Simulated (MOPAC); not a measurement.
# A workflow on C2H9NSi (SMILES CC(N)[SiH3])

Wanted: a structure relaxation (singlet C2H9NSi, PM6), then a structure relaxation (singlet C2H9NSi, PM6), then a calculation of the kind “saddle” (singlet C2H9NSi, PM6), then a transition-state search (singlet C2H9NSi, PM6), then vibrational wavenumbers (singlet C2H9NSi, PM6), then the intrinsic reaction coordinate (singlet C2H9NSi, PM6) of C2H9NSi. 

Program for the calculation: MOPAC 23.2.5.

6 further runs of the same task are left out: 1 that didn't finish, 5 set aside as unsound or not needed.

## 1. The structure to begin with

C2H9NSi has 13 atoms, charge 0, and is taken as a singlet. SMILES: `CC(N)[SiH3]`. The shape is that of a GFN2-xTB optimisation. This is one conformer, not always the lowest. The run starts from this shape.

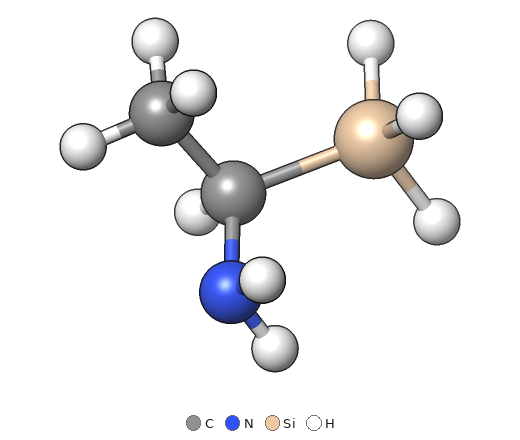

The structure, seen from a chosen angle (carbon grey, nitrogen blue, silicon light orange, hydrogen white).

## 2. A geometry optimisation at PM6 (run 1)

calc.mop

```
PM6 GNORM=0.2 CYCLES=200 THREADS=1 AUX(PRECISION=6)
C2H9NSi, PM6

C     -0.505410 +1     1.143660 +1    -0.853210 +1
C     -0.384850 +1     0.177010 +1     0.321750 +1
N      0.468430 +1     0.798150 +1     1.339710 +1
Si     0.234780 +1    -1.555110 +1    -0.232470 +1
H     -1.208540 +1     0.763190 +1    -1.589930 +1
H     -0.851460 +1     2.114670 +1    -0.504350 +1
H      0.461160 +1     1.280020 +1    -1.334680 +1
H     -1.375550 +1     0.083720 +1     0.783560 +1
H      1.406400 +1     0.925950 +1     0.973590 +1
H      0.536120 +1     0.203940 +1     2.158690 +1
H     -0.690930 +1    -2.141380 +1    -1.198510 +1
H      0.343570 +1    -2.400090 +1     0.960400 +1
H      1.566310 +1    -1.393730 +1    -0.824540 +1
```

Started as:

```sh
$ mopac calc.mop
```

calc.out:

```text
MOPAC v23.2.5
PM6 CALCULATION RESULTS
[...]
 *  GNORM      - EXIT WHEN GRADIENT NORM DROPS BELOW 0.200
[...]
           Empirical Formula: C2 H9 N Si  =    13 atoms
      MOLECULAR POINT GROUP   :   C1
[...]
 CYCLE:     1 TIME:   0.008 TIME LEFT:  2.00D  GRAD.:    51.539 HEAT: 0.7234574
[...]
 CYCLE:    42 TIME:   0.004 TIME LEFT:  2.00D  GRAD.:     0.170 HEAT: -1.755745
[...]
     SCF FIELD WAS ACHIEVED
[...]
          FINAL HEAT OF FORMATION =         -1.75575 KCAL/MOL =      -7.34604 KJ/MOL
          COSMO AREA              =        128.04 SQUARE ANGSTROMS
          COSMO VOLUME            =        120.63 CUBIC ANGSTROMS
          GRADIENT NORM           =          0.16964          =       0.04705 PER ATOM
          IONIZATION POTENTIAL    =          8.697574 EV
          HOMO LUMO ENERGIES (EV) =         -8.698  0.303
          NO. OF FILLED LEVELS    =         13
          MOLECULAR WEIGHT        =         75.1853         POINT GROUP:  C1
[...]
                             CARTESIAN COORDINATES
   1    C       -0.474080579     1.101973910    -0.863248557
   2    C       -0.340082089     0.158074486     0.341612065
   3    N        0.436059627     0.860299602     1.415738695
   4   Si        0.221562727    -1.566285023    -0.265203147
   5    H       -1.208009185     0.744016187    -1.595910613
   6    H       -0.819833499     2.092411957    -0.525149230
   7    H        0.477487027     1.266655844    -1.384300083
   8    H       -1.379301250     0.020206513     0.780376815
   9    H        1.327855803     1.188181296     1.055805715
  10    H        0.643428291     0.226414001     2.182679403
  11    H       -0.792551517    -2.097749898    -1.207369643
  12    H        0.322823088    -2.470250630     0.906305896
  13    H        1.542930148    -1.497019111    -0.932753265
[...]
              NET ATOMIC CHARGES AND DIPOLE CONTRIBUTIONS
  ATOM NO.   TYPE          CHARGE      No. of ELECS.   s-Pop       p-Pop       d-Pop
    1          C          -0.444771        4.4448     1.07944     3.36533
    2          C          -0.253290        4.2533     1.10076     3.15253
    3          N          -0.491731        5.4917     1.60432     3.88741
    4         Si           0.200576        3.7994     1.22844     2.00345     0.56753
    5          H           0.147320        0.8527     0.85268
    6          H           0.165674        0.8343     0.83433
    7          H           0.145485        0.8545     0.85452
    8          H           0.164588        0.8354     0.83541
    9          H           0.201337        0.7987     0.79866
   10          H           0.200655        0.7993     0.79935
   11          H          -0.010034        1.0100     1.01003
   12          H          -0.011979        1.0120     1.01198
[...]
 DIPOLE           X         Y         Z       TOTAL
 POINT-CHG.     0.168    -1.285    -0.876     1.564
 HYBRID         0.480     0.161    -0.023     0.507
 SUM            0.648    -1.124    -0.899     1.578
[...]
 * JOB ENDED NORMALLY *
[...]
```

Wall time 0.2 s (1 thread of Arm Neoverse N1, shared host).

Steps, from the record of the run:

```csv
step,energy from the first frame kept (eV),largest force (eV/Å)
0,0.0000,1.3757
2,-0.0506,0.9402
4,-0.0567,1.1601
6,-0.0835,0.2638
8,-0.0885,0.1692
10,-0.0932,0.1038
12,-0.0987,0.1063
14,-0.1026,0.0656
16,-0.1043,0.0600
18,-0.1051,0.0495
20,-0.1054,0.0218
22,-0.1056,0.0299
24,-0.1060,0.0337
26,-0.1063,0.0244
28,-0.1067,0.0354
30,-0.1069,0.0150
32,-0.1071,0.0281
34,-0.1072,0.0122
36,-0.1073,0.0186
38,-0.1074,0.0130
40,-0.1075,0.0067
41,-0.1075,0.0041
```

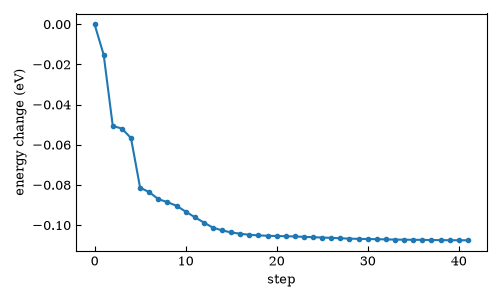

Energy along the run.

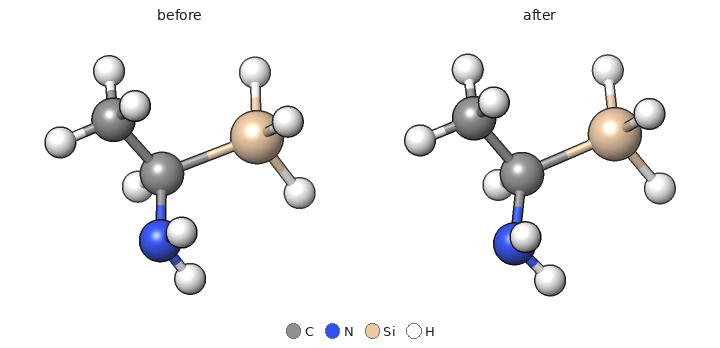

Before and after, at one scale.

After the run. Bond lengths: C1–C2 1.536 Å, C2–N3 1.500 Å, C2–Si4 1.912 Å, C1–H5 1.097 Å, C1–H6 1.102 Å, C1–H7 1.097 Å, C2–H8 1.136 Å, N3–H9 1.016 Å, N3–H10 1.016 Å, Si4–H11 1.483 Å, Si4–H12 1.483 Å, Si4–H13 1.482 Å. Some angles: C1–C2–N3 108.6°, C1–C2–Si4 109.3°, N3–C2–Si4 119.8°, C1–C2–H8 107.3°, N3–C2–H8 104.7°, Si4–C2–H8 106.4°, C2–C1–H5 112.4°, C2–C1–H6 109.8°, C2–C1–H7 112.9°, C2–N3–H9 110.6°.

## 3. Base: a structure relaxation at PM6 (run 2)

job.mop

```
pm6 cycles=200 gnorm=0.2 threads=1 aux(precision=6)
C2H9NSi optimise

C     -0.505410 +1     1.143660 +1    -0.853210 +1
C     -0.384850 +1     0.177010 +1     0.321750 +1
N      0.468430 +1     0.798150 +1     1.339710 +1
Si     0.234780 +1    -1.555110 +1    -0.232470 +1
H     -1.208540 +1     0.763190 +1    -1.589930 +1
H     -0.851460 +1     2.114670 +1    -0.504350 +1
H      0.461160 +1     1.280020 +1    -1.334680 +1
H     -1.463369 +1     1.551273 +1    -1.033343 +1
H      1.406400 +1     0.925950 +1     0.973590 +1
H      0.536120 +1     0.203940 +1     2.158690 +1
H     -0.690930 +1    -2.141380 +1    -1.198510 +1
H      0.343570 +1    -2.400090 +1     0.960400 +1
H      1.566310 +1    -1.393730 +1    -0.824540 +1
```

Started as:

```sh
$ mopac job.mop
```

job.out (excerpt; [...] marks lines left out):

```text
MOPAC v23.2.5
PM6 CALCULATION RESULTS
[...]
 *  GNORM      - EXIT WHEN GRADIENT NORM DROPS BELOW 0.200
[...]
           Empirical Formula: C2 H9 N Si  =    13 atoms
      MOLECULAR POINT GROUP   :   C1
[...]
 CYCLE:     1 TIME:   0.008 TIME LEFT:  2.00D  GRAD.:   300.596 HEAT:  138.9281
[...]
 CYCLE:    98 TIME:   0.004 TIME LEFT:  2.00D  GRAD.:     0.152 HEAT: -11.89870
[...]
     SCF FIELD WAS ACHIEVED
[...]
          FINAL HEAT OF FORMATION =        -11.89870 KCAL/MOL =     -49.78416 KJ/MOL
          COSMO AREA              =        145.52 SQUARE ANGSTROMS
          COSMO VOLUME            =        133.46 CUBIC ANGSTROMS
          GRADIENT NORM           =          0.15167          =       0.04207 PER ATOM
          IONIZATION POTENTIAL    =          8.725411 EV
          HOMO LUMO ENERGIES (EV) =         -8.725  0.319
          NO. OF FILLED LEVELS    =         13
          MOLECULAR WEIGHT        =         75.1853         POINT GROUP:  C1
[...]
                             CARTESIAN COORDINATES
   1    C        0.028385462     0.711138634    -1.230732403
   2    C        0.160457173     0.071910685    -0.053017664
   3    N        0.092820517     0.786630582     1.178175186
   4   Si        0.219889055    -1.819572601    -0.130435200
   5    H       -0.034817655     0.218452995    -2.190409763
[...]
              NET ATOMIC CHARGES AND DIPOLE CONTRIBUTIONS
  ATOM NO.   TYPE          CHARGE      No. of ELECS.   s-Pop       p-Pop       d-Pop
    1          C          -0.450461        4.4505     1.11118     3.33928
    2          C          -0.073296        4.0733     1.13121     2.94209
    3          N          -0.469938        5.4699     1.53124     3.93870
    4         Si           0.247504        3.7525     1.21626     1.97862     0.55762
    5          H           0.162437        0.8376     0.83756
    6          H          -0.008501        1.0085     1.00850
    7          H           0.156631        0.8434     0.84337
    8          H           0.009061        0.9909     0.99094
    9          H           0.220142        0.7799     0.77986
   10          H           0.226540        0.7735     0.77346
   11          H          -0.003061        1.0031     1.00306
   12          H          -0.009430        1.0094     1.00943
[...]
 * JOB ENDED NORMALLY *
[...]
```

It took 0.41 s on 1 thread of Arm Neoverse N1, shared host.

The path in brief:

```csv
step,energy from the first frame kept (eV),largest force (eV/Å)
0,0.0000,7.2345
4,-2.8307,4.8695
8,-5.0297,2.2974
12,-5.8674,1.1514
16,-6.2230,0.7540
20,-6.3813,0.3356
24,-6.4342,0.3223
28,-6.4709,0.1920
32,-6.5029,0.2064
36,-6.5228,0.0915
40,-6.5338,0.0500
44,-6.5364,0.0514
48,-6.5374,0.0154
52,-6.5375,0.0080
56,-6.5376,0.0077
60,-6.5377,0.0177
64,-6.5387,0.0717
68,-6.5394,0.0442
72,-6.5396,0.0519
76,-6.5397,0.0168
80,-6.5398,0.0102
84,-6.5398,0.0120
88,-6.5400,0.1496
92,-6.5404,0.0082
96,-6.5405,0.0148
97,-6.5405,0.0039
```

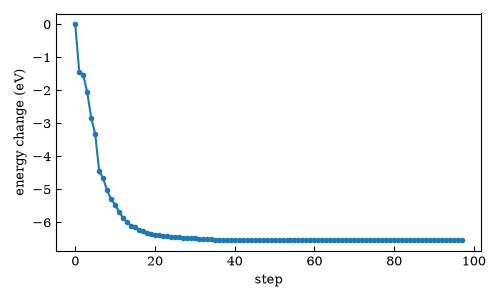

Energy along the run.

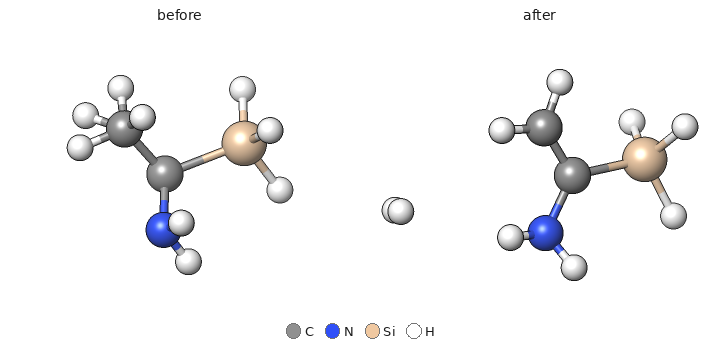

Before and after, at one scale.

After the run. Bond lengths: C1–C2 1.347 Å, C2–N3 1.425 Å, C2–Si4 1.894 Å, C1–H5 1.081 Å, C1–H7 1.080 Å, N3–H9 1.014 Å, N3–H10 1.011 Å, Si4–H11 1.481 Å, Si4–H12 1.481 Å, Si4–H13 1.482 Å, H6–H8 0.764 Å. Some angles: C1–C2–N3 120.9°, C1–C2–Si4 116.2°, N3–C2–Si4 122.5°, C2–C1–H5 124.5°, C2–C1–H7 123.7°, C2–N3–H9 114.9°, C2–N3–H10 115.2°, C2–Si4–H11 109.6°, C2–Si4–H12 110.3°, C2–Si4–H13 108.0°.

## 4. A calculation of the kind “saddle” at PM6 (run 3)

job.mop

```
XYZ SADDLE BAR=0.03 PM6 THREADS=1 AUX(PRECISION=6)
job C2H9NSi
CC(N)[SiH3]
C     -0.474081     1.101974    -0.863249
C     -0.340082     0.158074     0.341612
N      0.436060     0.860300     1.415739
Si     0.221563    -1.566285    -0.265203
H     -1.208009     0.744016    -1.595911
H     -0.819833     2.092412    -0.525149
H      0.477487     1.266656    -1.384300
H     -1.379301     0.020207     0.780377
H      1.327856     1.188181     1.055806
H      0.643428     0.226414     2.182679
H     -0.792552    -2.097750    -1.207370
H      0.322823    -2.470251     0.906306
H      1.542930    -1.497019    -0.932753

C      0.028385     0.711139    -1.230732
C      0.160457     0.071911    -0.053018
N      0.092821     0.786631     1.178175
Si     0.219889    -1.819573    -0.130435
H     -0.034818     0.218453    -2.190410
H     -1.499961     3.594440     0.547566
H     -0.044963     1.784705    -1.324690
H     -2.189410     3.304858     0.703586
H      0.204426     1.790643     1.096131
H      0.682395     0.428035     1.917166
H     -1.066766    -2.335597    -0.652927
H      0.481345    -2.380472     1.215587
H      1.320687    -2.206334    -1.044156
```

Started as:

```sh
$ mopac job.mop
```

job.out (excerpt; [...] marks lines left out):

```text
MOPAC v23.2.5
PM6 CALCULATION RESULTS
[...]
           Empirical Formula: C2 H9 N Si  =    13 atoms
      MOLECULAR POINT GROUP   :   C1
[...]
 GRADIENT NORM       0.151509
[...]
 GRADIENT NORM       3.490355
[...]
 GRADIENT NORM     206.956640
[...]
     SCF FIELD WAS ACHIEVED
[...]
          FINAL HEAT OF FORMATION =         77.75477 KCAL/MOL =     325.32594 KJ/MOL
          COSMO AREA              =        128.50 SQUARE ANGSTROMS
          COSMO VOLUME            =        120.15 CUBIC ANGSTROMS
          GRADIENT NORM           =          7.05778          =       1.95748 PER ATOM
          IONIZATION POTENTIAL    =          7.151593 EV
          HOMO LUMO ENERGIES (EV) =         -7.152  0.058
          NO. OF FILLED LEVELS    =         13
          MOLECULAR WEIGHT        =         75.1853         POINT GROUP:  C1
[...]
                             CARTESIAN COORDINATES
   1    C       -0.246998441     1.341658696    -0.971729276
   2    C       -0.067458291     0.486588175     0.177533340
   3    N        0.450699601     1.132353757     1.377068479
   4   Si       -0.241475408    -1.320771307    -0.052152526
   5    H       -0.539167379     0.914332390    -1.939174797
[...]
              NET ATOMIC CHARGES AND DIPOLE CONTRIBUTIONS
  ATOM NO.   TYPE          CHARGE      No. of ELECS.   s-Pop       p-Pop       d-Pop
    1          C          -0.014107        4.0141     1.12843     2.88567
    2          C          -0.583740        4.5837     1.11507     3.46867
    3          N          -0.408736        5.4087     1.58104     3.82769
    4         Si           0.136226        3.8638     1.20522     2.01896     0.63959
    5          H           0.137915        0.8621     0.86208
    6          H          -0.068731        1.0687     1.06873
    7          H           0.131587        0.8684     0.86841
    8          H           0.282985        0.7170     0.71701
    9          H           0.184893        0.8151     0.81511
   10          H           0.207036        0.7930     0.79296
   11          H          -0.004076        1.0041     1.00408
   12          H           0.002543        0.9975     0.99746
[...]
 DIPOLE           X         Y         Z       TOTAL
 POINT-CHG.    -0.591     0.800    -1.729     1.995
 HYBRID         0.971     1.070    -0.215     1.461
 SUM            0.381     1.870    -1.944     2.725
[...]
 * JOB ENDED NORMALLY *
[...]
```

Run time: 2.8 s. Hardware: 1 thread of Arm Neoverse N1, shared host.

[end of part 1 of 2]
